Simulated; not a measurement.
# Band structure of Fe(111) by spin

Fe(111) as a slab 10 Å thick, with a = 4.059 Å in the plane. An r²SCAN calculation by the program (a plane-wave cutoff of 500 eV and 12 × 12 × 1 k-points). The cell of 13 atoms carries a moment of 36.01 μB. Zero is the Fermi level, the same for both spins.

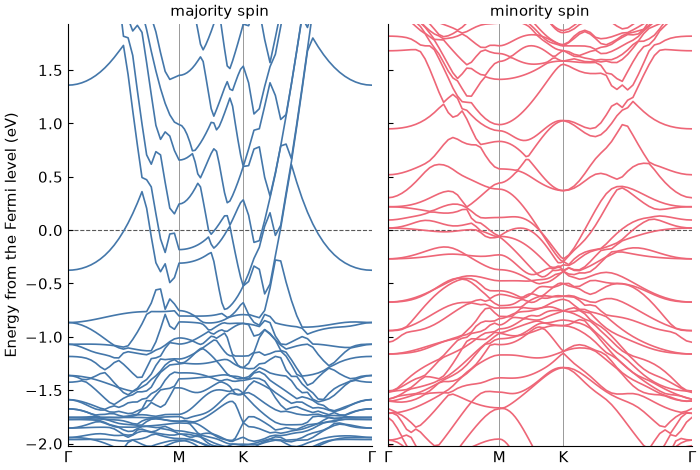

Three majority bands cross the Fermi level. Five minority bands cross the Fermi level. The bands are those of this one magnetic state; whether another order of the moments lies lower isn't tested here.

Run time: 19 min on 4 threads of Arm Neoverse V2, shared host (SCF, bands and DOS, r2SCAN, spin-polarised, Fe, 13 atoms, k-mesh 12×12×1, cutoff 500 eV).
